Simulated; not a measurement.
# Scatterers in a linear Cu chain

Wanted: T(E), conductance and thermopower of the chain with each of a few defects.

Method: DFT PBEsol, plane waves, PAW; relaxation of a chain's period, in the first sound run; inputs show where later runs differ.

## Step 1: The starting structure

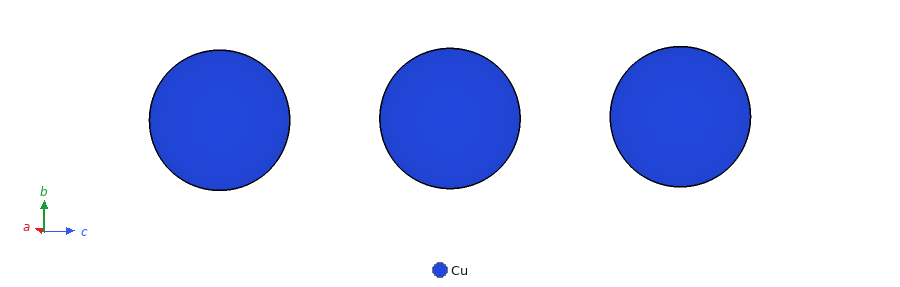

The cell as given, from the side, with the c axis across the page (copper blue). 1×1×2 cells are drawn. Some periodic images of atoms are drawn too.

The cell holds 1 atom: 1 Cu. Cell: a = 7.500 Å, b = 7.500 Å, c = 2.455 Å, α = 90.0°, β = 90.0°, γ = 90.0°. Vacuum lies along a and b. The structure's axis is c.

## Step 2: The relaxed wire

Band widths follow the bond lengths, so the chain is relaxed first. The atoms and the third cell vector are free; the box across stays fixed as vacuum. Moments are seeded so that a magnetic state can form if it lies lower. A Fermi-Dirac smearing is set since the result may be a metal. The pressure printed is a third of the stress's trace over the whole box, vacuum included; only the stress along the axis is relaxed.

Contents of input.yaml:

```yaml
crystal:
  lattice:
    - [7.5, 0.0, 0.0]
    - [0.0, 7.5, 0.0]
    - [0.0, 0.0, 2.4552]
  atoms:
    - { symbol: Cu, position: [0.5, 0.5, 0.0], spin: 0.5 }
magnetization:
  spin_polarized: true
kpoints:
  mp_grid: { grid: [1, 1, 33] }
scf:
  occupations: { method: fermi_dirac, width: 0.05 }
hamiltonian:
  xc: pbesol
relax:
  cell: { fix: [a, b, alpha, beta, gamma] }
  max_steps: 60
```

Command:

```
$ dft run input.yaml --threads 4 --pin off --max-ram 8192MiB --backend cpu --events-out ev --progress --plain --runs-dir out
```

Numbers of over 12 decimals in the logs are rounded to 6 here.

Output:

```text
Engine: dft, x86_64-unknown-linux-gnu
Pseudopotentials: kind: paw
Pseudopotential: Cu, paw, valence charge 19, recommended cutoff 420 eV (normal), Cu.paw
Functional definition: PBEsol
  exchange = pbesol_x
  correlation = pbesol_c
Crystal: 1 atoms, lattice volume = 138.105 Å³
Basis set: ecut = 420 eV, 2681 PW (Γ), exchange–correlation on 108×108×36 points (8 copies of the dense FFT grid, shifted against one another)
Bands: 14, of which v1, the nominal top of the filled ones, is band 10 counted from 1 (9 counted from 0)
Symmetry: 16 space group operations
Space group: P4/mmm (ITA 123), of the structure as read, at distance tolerance 5.2e-5 Å
Magnetic group: BNS 123.339 (UNI 999), of the structure as read, at distance tolerance 5.2e-5 Å
k-points: 17 of 33
Non-local potential: Cu, projectors of the file, l = 0: 3, l = 1: 2, l = 2: 3, l = 3: 1
PAW form: soft (Blöchl's): semilocal exchange-correlation on the pseudo side does not see the compensation charge
PAW frozen core: Cu, regenerated for the run's functional, and the local potential with it (the file was generated under x = pbe(κ = 0.804, μ = 0.219515), c = pbe(β = 0.066725))
PAW one-centre angular grid: Cu, 590 points (default); XC on 64 Gauss nodes
Initial density: superposition of atomic densities (neutral atoms: chi_scale 0, normalization atom)
Starting moments: Σ|m| = 0.5 μB on 1 of 1 site
Initial wavefunctions: pseudopotential atomic-orbital guess
Functional: x = pbesol(κ = 0.804, μ = 0.123457), c = pbesol(β = 0.046)
SCF iter   1: F=—  HF=-6586.498395 eV  |F-HF|=—  |Δ(HF+E_count)|=         —  Δρ=2.98e-2 (↑2.98e-2 ↓2.02e-2)  dr2=2.08e0  dr2_m=4.67e-2  M=0.338 μB ∫|m|=0.350 μB  β_m=0.30  ethr=3.10e-3  ⟨swp⟩=5.0  Hψ=2654  notcnv=0
preconditioner: auto → LDOS  [metal: Δε(μ)=0.028 eV  Ē_g=6.009 eV  σ=0.050 eV  W_gap=0.14  n_scr=20 (ndim 8)  ℏωp=10.5 eV  f_vac=0.741  D(μ)=2.71/eV (n_scr^D=20)]
spin=Collinear: LDOS preconditioning applied to the charge; magnetization (m = ρ↑ − ρ↓) channel mixes plain (no charge-response kernel on spin).
SCF iter   2: F=—  HF=-6586.267843 eV  |F-HF|=—  |Δ(HF+E_count)|=   2.31e-1  Δρ=1.74e-2 (↑1.74e-2 ↓5.14e-3)  dr2=2.28e-1  dr2_m=1.39e-1  M=0.175 μB ∫|m|=0.199 μB  β_m=0.30  ethr=3.10e-3  ⟨swp⟩=2.0  Hψ=1058  notcnv=0  defer=6
SCF iter   3: F=—  HF=-6586.260168 eV  |F-HF|=—  |Δ(HF+E_count)|=   7.67e-3  Δρ=1.28e-2 (↑1.28e-2 ↓4.91e-3)  dr2=1.01e-1  dr2_m=9.25e-2  M=0.151 μB ∫|m|=0.172 μB  β_m=0.30  ethr=1.20e-3  ⟨swp⟩=1.0  Hψ=470  notcnv=0  defer=6
SCF iter   4: F=—  HF=-6586.264267 eV  |F-HF|=—  |Δ(HF+E_count)|=   4.10e-3  Δρ=8.75e-3 (↑8.00e-3 ↓8.75e-3)  dr2=6.71e-3  dr2_m=8.73e-2  M=0.111 μB ∫|m|=0.119 μB  β_m=0.30  ethr=5.30e-4  ⟨swp⟩=2.0  Hψ=612  notcnv=0  defer=6
SCF iter   5: F=—  HF=-6586.286966 eV  |F-HF|=—  |Δ(HF+E_count)|=   2.27e-2  Δρ=7.89e-3 (↑6.14e-3 ↓7.89e-3)  dr2=2.95e-3  dr2_m=6.21e-2  M=0.084 μB ∫|m|=0.094 μB  β_m=0.30  ethr=3.53e-5  ⟨swp⟩=2.1  Hψ=816  notcnv=0  defer=6
SCF iter   6: F=—  HF=-6586.290731 eV  |F-HF|=—  |Δ(HF+E_count)|=   3.76e-3  Δρ=6.23e-3 (↑4.62e-3 ↓6.23e-3)  dr2=2.56e-3  dr2_m=3.71e-2  M=0.074 μB ∫|m|=0.083 μB  β_m=0.30  ethr=1.56e-5  ⟨swp⟩=1.8  Hψ=547  notcnv=0  defer=6
SCF iter   7: F=—  HF=-6586.292960 eV  |F-HF|=—  |Δ(HF+E_count)|=   2.23e-3  Δρ=4.27e-3 (↑4.27e-3 ↓2.59e-3)  dr2=2.73e-3  dr2_m=1.49e-2  M=0.085 μB ∫|m|=0.091 μB  β_m=0.30  ethr=1.35e-5  ⟨swp⟩=2.0  Hψ=791  notcnv=0  defer=6
SCF iter   8: F=—  HF=-6586.293643 eV  |F-HF|=—  |Δ(HF+E_count)|=   6.83e-4  Δρ=3.59e-3 (↑2.94e-3 ↓3.59e-3)  dr2=3.96e-4  dr2_m=1.35e-2  M=0.065 μB ∫|m|=0.072 μB  β_m=0.30  ethr=1.35e-5  ⟨swp⟩=2.0  Hψ=669  notcnv=0  defer=6
SCF iter   9: F=—  HF=-6586.294346 eV  |F-HF|=—  |Δ(HF+E_count)|=   7.03e-4  Δρ=2.77e-3 (↑2.34e-3 ↓2.77e-3)  dr2=1.84e-4  dr2_m=8.26e-3  M=0.060 μB ∫|m|=0.066 μB  β_m=0.30  ethr=2.08e-6  ⟨swp⟩=1.9  Hψ=663  notcnv=0  defer=7
Mixer restart at iter 9: flushing history
spin-set hold released at iteration 9 (site moments contracting): the magnetisation degrees of freedom join the quasi-Newton model from the next iteration; the mixer history was flushed
SCF iter  10: F=—  HF=-6586.294793 eV  |F-HF|=—  |Δ(HF+E_count)|=   4.47e-4  Δρ=2.23e-3 (↑1.88e-3 ↓2.23e-3)  dr2=1.35e-4  dr2_m=5.34e-3  M=0.055 μB ∫|m|=0.061 μB  β_m=0.52  ethr=9.66e-7  ⟨swp⟩=1.9  Hψ=647  notcnv=0  defer=7
SCF iter  11: F=—  HF=-6586.295678 eV  |F-HF|=—  |Δ(HF+E_count)|=   8.85e-4  Δρ=9.13e-4 (↑5.33e-4 ↓9.13e-4)  dr2=1.52e-4  dr2_m=6.60e-4  M=0.031 μB ∫|m|=0.035 μB  β_m=0.64  ethr=7.09e-7  ⟨swp⟩=2.2  Hψ=880  notcnv=0  defer=7
SCF iter  12: F=—  HF=-6586.295817 eV  |F-HF|=—  |Δ(HF+E_count)|=   1.39e-4  Δρ=4.28e-4 (↑4.28e-4 ↓9.78e-5)  dr2=9.40e-5  dr2_m=7.95e-5  M=0.018 μB ∫|m|=0.020 μB  β_m=0.59  ethr=7.09e-7  ⟨swp⟩=2.0  Hψ=689  notcnv=0  defer=7
SCF iter  13: F=—  HF=-6586.295859 eV  |F-HF|=—  |Δ(HF+E_count)|=   4.17e-5  Δρ=2.06e-4 (↑2.06e-4 ↓1.38e-4)  dr2=3.79e-6  dr2_m=3.71e-5  M=0.013 μB ∫|m|=0.014 μB  β_m=0.80  ethr=4.95e-7  ⟨swp⟩=1.9  Hψ=652  notcnv=0  defer=7
SCF iter  14: F=—  HF=-6586.295901 eV  |F-HF|=—  |Δ(HF+E_count)|=   4.27e-5  Δρ=1.55e-4 (↑1.41e-4 ↓1.55e-4)  dr2=7.79e-5  dr2_m=1.35e-7  M=0.000 μB ∫|m|=0.000 μB  β_m=0.80  ethr=1.99e-8  ⟨swp⟩=2.2  Hψ=939  notcnv=0  defer=7
SCF iter  15: F=—  HF=-6586.295892 eV  |F-HF|=—  |Δ(HF+E_count)|=   9.34e-6  Δρ=2.01e-5 (↑2.01e-5 ↓4.66e-6)  dr2=6.51e-7  dr2_m=9.61e-8  M=0.001 μB ∫|m|=0.001 μB  β_m=0.87  ethr=1.99e-8  ⟨swp⟩=2.0  Hψ=782  notcnv=0  defer=7
SCF iter  16: F=—  HF=-6586.295893 eV  |F-HF|=—  |Δ(HF+E_count)|=   4.64e-7  Δρ=1.01e-5 (↑4.82e-6 ↓1.01e-5)  dr2=2.38e-8  dr2_m=6.91e-8  M=0.000 μB ∫|m|=0.001 μB  β_m=0.93  ethr=5.26e-10  ⟨swp⟩=2.1  Hψ=1613  notcnv=0
SCF iter  17: F=—  HF=-6586.295893 eV  |F-HF|=—  |Δ(HF+E_count)|=   4.42e-8  Δρ=2.36e-6 (↑2.36e-6 ↓1.29e-6)  dr2=1.14e-9  dr2_m=4.19e-9  M=0.000 μB ∫|m|=0.000 μB  β_m=0.97  ethr=1.25e-10  ⟨swp⟩=3.4  Hψ=1285  notcnv=0
SCF iter  18: F=—  HF=-6586.295893 eV  |F-HF|=—  |Δ(HF+E_count)|=   2.07e-9  Δρ=9.56e-7 (↑9.56e-7 ↓2.21e-7)  dr2=5.11e-10  dr2_m=4.29e-10  M=0.000 μB ∫|m|=0.000 μB  β_m=0.98  ethr=5.98e-12  ⟨swp⟩=2.9  Hψ=1040  notcnv=0
SCF iter  19: F=-6586.295893 eV  HF=-6586.295893 eV  |F-HF|=1.27e-11  |Δ(HF+E_count)|=  1.68e-10  Δρ=1.31e-7 (↑1.31e-7 ↓2.55e-8)  dr2=2.02e-11  dr2_m=3.99e-12  M=0.000 μB ∫|m|=0.000 μB  ethr=2.69e-12  ⟨swp⟩=2.1  Hψ=939  notcnv=0
[...]
iter 11 did not close the SCF: its close was put off for a magnetic moment that had not settled (scf_convergence_deferred on its scf_iter line)
SCF iter  11: F=-6586.390887 eV  HF=-6586.390887 eV  |F-HF|=3.77e-10  |Δ(HF+E_count)|=   2.48e-8  Δρ=2.10e-6 (↑1.91e-6 ↓2.10e-6)  dr2=9.12e-10  dr2_m=4.49e-9  M=0.000 μB ∫|m|=0.000 μB  β_m=0.90  ethr=7.02e-11  ⟨swp⟩=2.1  Hψ=1749  notcnv=0
iter 12 did not close the SCF: its close was put off for a magnetic moment that had not settled (scf_convergence_deferred on its scf_iter line)
SCF iter  12: F=-6586.390887 eV  HF=-6586.390887 eV  |F-HF|=5.46e-12  |Δ(HF+E_count)|=   6.90e-9  Δρ=4.94e-7 (↑2.86e-7 ↓4.94e-7)  dr2=6.31e-11  dr2_m=1.64e-10  M=0.000 μB ∫|m|=0.000 μB  β_m=0.95  ethr=4.80e-12  ⟨swp⟩=1.8  Hψ=1689  notcnv=0
SCF iter  13: F=-6586.390887 eV  HF=-6586.390887 eV  |F-HF|=5.46e-12  |Δ(HF+E_count)|=  2.75e-10  Δρ=5.55e-8 (↑5.55e-8 ↓2.52e-8)  dr2=1.40e-12  dr2_m=1.73e-12  M=0.000 μB ∫|m|=0.000 μB  ethr=1.00e-12  ⟨swp⟩=1.6  Hψ=1457  notcnv=0
the starting moments were not kept: the SCF closed with an absolute magnetisation of 9.3e-6 μB, where they sum to 0.5 μB in size (1 site). That is at most 0.1 of that sum. Measured as dr2_m measures the in/out step, that magnetisation stands 2.2e-10 eV from none, at or under the dr2_threshold of 1.0e-7 eV: it is no larger than a step whose dr2_m would equal this threshold.
SCF 3 converged in 13 iterations: F = -6586.390887 eV  dr2 = 1.40e-12
relax step   3: F+E_penalty+E_count = -6586.39088676 eV  Δ(F+E_penalty+E_count) = -4.379e-2 eV  max|allowed force component| = 0.000e0 eV/Å  Δτ_max = 0.0000 Å  P = -0.102 GPa  Ω = 127.337 Å³  energy of the carried Pulay correction = +8.882e-4 eV  fix = [a, b, alpha, beta, gamma]  reactions: a -0.096, b -0.096 GPa  (13 SCF iters, dr2 threshold 1.00e-7 eV, accepted)
[...]
relax step   4: F+E_penalty+E_count = -6586.39103992 eV  Δ(F+E_penalty+E_count) = -1.532e-4 eV  max|allowed force component| = 0.000e0 eV/Å  Δτ_max = 0.0000 Å  P = -0.050 GPa  Ω = 126.860 Å³  energy of the carried Pulay correction = +9.285e-4 eV  fix = [a, b, alpha, beta, gamma]  reactions: a -0.096, b -0.096 GPa  (10 SCF iters, dr2 threshold 3.30e-8 eV, accepted)
Basis set: ecut = 420 eV, 2479 PW (Γ), exchange–correlation on 108×108×32 points (8 copies of the dense FFT grid, shifted against one another)
Initial wavefunctions: pseudopotential atomic-orbital guess (no wavefunctions were taken with the density)
iter 1 solved again at ethr=2.23e-7 eV; its pass at ethr=3.10e-3 eV (dr2=4.24e-5 eV) is discarded
SCF iter   1: F=—  HF=-6586.390095 eV  |F-HF|=—  |Δ(HF+E_count)|=         —  Δρ=5.09e-5 (↑5.09e-5 ↓5.09e-5)  dr2=1.97e-6  dr2_m=6.58e-12  M=-0.000 μB ∫|m|=0.000 μB  β_m=0.30  ethr=2.23e-7  ⟨swp⟩=3.4  Hψ=3990  notcnv=0
preconditioner: auto → LDOS  [metal: Δε(μ)=0.108 eV  Ē_g=7.234 eV  σ=0.050 eV  W_gap=0.48  n_scr=20 (ndim 8)  ℏωp=10.9 eV  f_vac=0.756  D(μ)=1.80/eV (n_scr^D=8)]
spin=Collinear: LDOS preconditioning applied to the charge; magnetization (m = ρ↑ − ρ↓) channel mixes plain (no charge-response kernel on spin).
SCF iter   2: F=—  HF=-6586.390098 eV  |F-HF|=—  |Δ(HF+E_count)|=   3.09e-6  Δρ=7.51e-5 (↑7.51e-5 ↓7.51e-5)  dr2=1.61e-5  dr2_m=4.43e-12  M=-0.000 μB ∫|m|=0.000 μB  β_m=0.30  ethr=1.04e-8  ⟨swp⟩=2.0  Hψ=762  notcnv=0
SCF iter   3: F=—  HF=-6586.390099 eV  |F-HF|=—  |Δ(HF+E_count)|=   1.84e-7  Δρ=5.36e-5 (↑5.36e-5 ↓5.36e-5)  dr2=8.79e-6  dr2_m=2.85e-12  M=-0.000 μB ∫|m|=0.000 μB  β_m=0.65  ethr=1.04e-8  ⟨swp⟩=1.6  Hψ=600  notcnv=0
SCF iter   4: F=—  HF=-6586.390099 eV  |F-HF|=—  |Δ(HF+E_count)|=   1.12e-8  Δρ=1.84e-5 (↑1.84e-5 ↓1.84e-5)  dr2=1.46e-6  dr2_m=2.35e-13  M=-0.000 μB ∫|m|=0.000 μB  β_m=0.62  ethr=1.04e-8  ⟨swp⟩=1.6  Hψ=552  notcnv=0
SCF iter   5: F=—  HF=-6586.390099 eV  |F-HF|=—  |Δ(HF+E_count)|=   3.20e-7  Δρ=1.13e-6 (↑1.12e-6 ↓1.13e-6)  dr2=3.48e-9  dr2_m=1.05e-13  M=-0.000 μB ∫|m|=0.000 μB  β_m=0.77  ethr=7.66e-9  ⟨swp⟩=2.5  Hψ=704  notcnv=0
SCF iter   6: F=—  HF=-6586.390099 eV  |F-HF|=—  |Δ(HF+E_count)|=   1.06e-8  Δρ=4.57e-7 (↑4.57e-7 ↓4.46e-7)  dr2=4.56e-10  dr2_m=8.98e-14  M=-0.000 μB ∫|m|=0.000 μB  β_m=0.88  ethr=1.83e-11  ⟨swp⟩=2.0  Hψ=652  notcnv=0
SCF iter   7: F=—  HF=-6586.390099 eV  |F-HF|=—  |Δ(HF+E_count)|=   2.71e-8  Δρ=8.78e-8 (↑8.78e-8 ↓7.53e-8)  dr2=1.66e-11  dr2_m=8.13e-14  M=-0.000 μB ∫|m|=0.000 μB  β_m=0.92  ethr=2.40e-12  ⟨swp⟩=2.2  Hψ=622  notcnv=0
SCF iter   8: F=-6586.390099 eV  HF=-6586.390099 eV  |F-HF|=5.46e-12  |Δ(HF+E_count)|=  7.28e-12  Δρ=1.31e-8 (↑6.01e-9 ↓1.31e-8)  dr2=1.21e-13  dr2_m=7.19e-14  M=-0.000 μB ∫|m|=0.000 μB  ethr=1.00e-12  ⟨swp⟩=4.9  Hψ=1644  notcnv=0
the starting moments were not kept: the SCF closed with an absolute magnetisation of 2.2e-6 μB, where they sum to 0.5 μB in size (1 site). That is at most 0.1 of that sum.
SCF 5 converged in 8 iterations: F = -6586.390099 eV  dr2 = 1.21e-13
relax step   5: F+E_penalty+E_count = -6586.39009895 eV  Δ(F+E_penalty+E_count) = +9.410e-4 eV  max|allowed force component| = 0.000e0 eV/Å  Δτ_max = 0.0000 Å  P = -0.051 GPa  Ω = 126.860 Å³  fix = [a, b, alpha, beta, gamma]  reactions: a -0.094, b -0.094 GPa  stress off target by 3.57e-2 GPa on what of the cell is left free  SCF on the basis re-selected at this cell (its energy is not comparable with the rows above)  (8 SCF iters)
basis re-selected at this cell: Δ(F+E_penalty+E_count) = +9.410e-4 eV, ΔP = -0.000 GPa vs the last step (what re-selecting the basis moved, of the pressure what is left beyond the Pulay correction that the steps carried, after the strain that the cell walked since its last selection, with what the two solves' SCF thresholds leave and, on support functions, any second-order correction that the steps lacked; it is no measure of the basis error at this ecutwfc). The dense FFT grid was sized anew with the basis: this SCF ran on 54×54×16 points, the steps before it on 54×54×18, so part of this shift can come from that change (see relax.cell in the input reference). [rest of the remark cut]
SCF converged after 8 iterations
Magnetization: -0.0000 μB (9.5000 up, 9.5000 down)
Absolute magnetization: 0.0000 μB (∫|ρ↑−ρ↓|, with the PAW one-centre terms)
Spin contamination: 0.0000 ħ² per cell (⟨S²⟩ above its minimum at these occupations)
Per-site moments (μB) at R_I (Å): [(-2.129745744863902e-6, 0.930308)]
Free energy (F): -6586.390099 eV
Harris-Foulkes:  -6586.390099 eV  (|F-HF|=5.46e-12)
Internal energy: -6586.374396 eV  (E = F + TS)
E sigma→0 (E₀):  -6586.382248 eV
Entropy (-TS):   -0.015703 eV (-15.703 meV/atom)
Fermi energy:    -3.296299 eV
--- Per-component energies (eV) ---
  E_band       = -702.309087
  E_kinetic    = 300.417060
  E_local      = -9272.959411  (includes V_loc(G=0)·N_el)
  E_nonlocal   = 403.066896
  E_hartree    = 4222.977950
  E_xc         = -85.077187
  E_vxc        = -110.051244  (∫ρ·V_xc dr)
  E_paw        = -1636.765316  (= ΣΔE_a)
  E_vpaw       = -468.738582  (= ΣTr[D̂ρ^β])
  E_aug_tail   = 0.000258  (compensation charges beyond the density's cutoff)
  E_ewald      = -518.240848
  E_core_change = 0.206202  (= ΣΔE_core)
  E_smearing   = -0.015703  (= −TS)
  E_closure    = 0.000000  (closes the sum)
  Σ components = -6586.390099   (vs F -6586.390099, Δ=0.00e0)
--- Forces (eV/Å), atoms counted from 1 ---
  atom   1  Cu     0.00000000     0.00000000     0.00000000
  max |Σ_I F_I| component: 1.51e-28 eV/Å
--- Stress (GPa, compression-positive) ---
       -0.094046       0.000000       0.000000
        0.000000      -0.094046       0.000000
        0.000000       0.000000       0.035717
  P = ⅓ Tr σ = -0.0508 GPa (-0.508 kbar)
--- Relaxed structure (4 steps of the walk, 4 accepted, 1 SCFs on fresh bases) ---
  F+E_penalty+E_count = -6586.39009895 eV   max|allowed force component| = 0.000e0 eV/Å   (the final SCF, on the basis selected at the relaxed cell)
  cell:  # Å, volume = 126.8602 Å³
    - [7.5, 0.0, 0.0]
    - [0.0, 7.5, 0.0]
    - [0.0, 0.0, 2.255292]
  atoms:
    - { symbol: Cu, position: [0.5, 0.5, 0.0] }
```

Elapsed: 6.4 s, on 4 threads of Intel Xeon Platinum 8488C (Sapphire Rapids), shared host; peak memory 0.47 GiB; 20 s of CPU time.

Relaxation path:

```csv
step,energy less that of the first step (eV),largest force component (eV/Å),pressure (GPa),volume (Å³)
1,0.0000,0.0000,-0.84,138.10
2,-0.0512,0.0000,-0.65,134.15
3,-0.0950,0.0000,-0.10,127.34
4,-0.0951,0.0000,-0.05,126.86
5*,-0.0942,0.0000,-0.05,126.86
```

Relaxation steps marked * repeat the geometry before them on a plane-wave basis chosen anew for their cell, so energy and pressure can jump there.

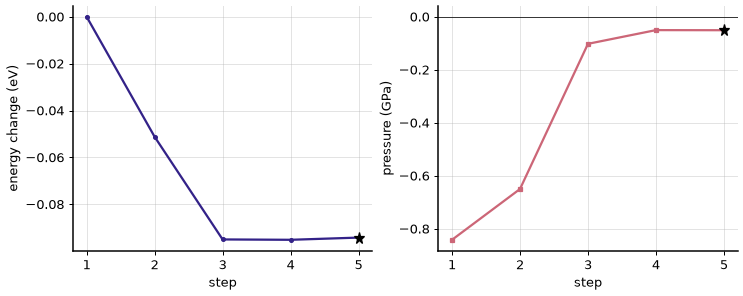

Energy and pressure along the relaxation. Stars mark steps on a basis chosen anew.

```csv
cell as run,before,after,change
c (Å),2.455,2.255,-8.1 %
```

Final coordinates:

```cif
data_structure
_symmetry_space_group_name_H-M 'P 1'
_symmetry_Int_Tables_number 1
_cell_length_a 7.5000
_cell_length_b 7.5000
_cell_length_c 2.2553
_cell_angle_alpha 90.000
_cell_angle_beta 90.000
_cell_angle_gamma 90.000
_cell_volume 126.86
loop_
_atom_site_label
_atom_site_type_symbol
_atom_site_fract_x
_atom_site_fract_y
_atom_site_fract_z
_atom_site_occupancy
Cu1 Cu 0.50000 0.50000 0.00000 1
```

This step gave:

```yaml
energy_at_zero_smearing: -6586.3822 eV
cell_length_along_the_wire: 2.255 Å
```

The cell's length comes to 2.255 Å with no moment.

(Part 1 of 5 ends here.)

[Logs are printed without paths, hosts, clocks, repeated set-up lines and the standing remarks that a program may print on its own settings, such as how far it seeks lower states.]

[Hosts, paths, dates, database ids (printed as entryN), source tags and the programs' standing remarks are cut or masked in the printed files.]
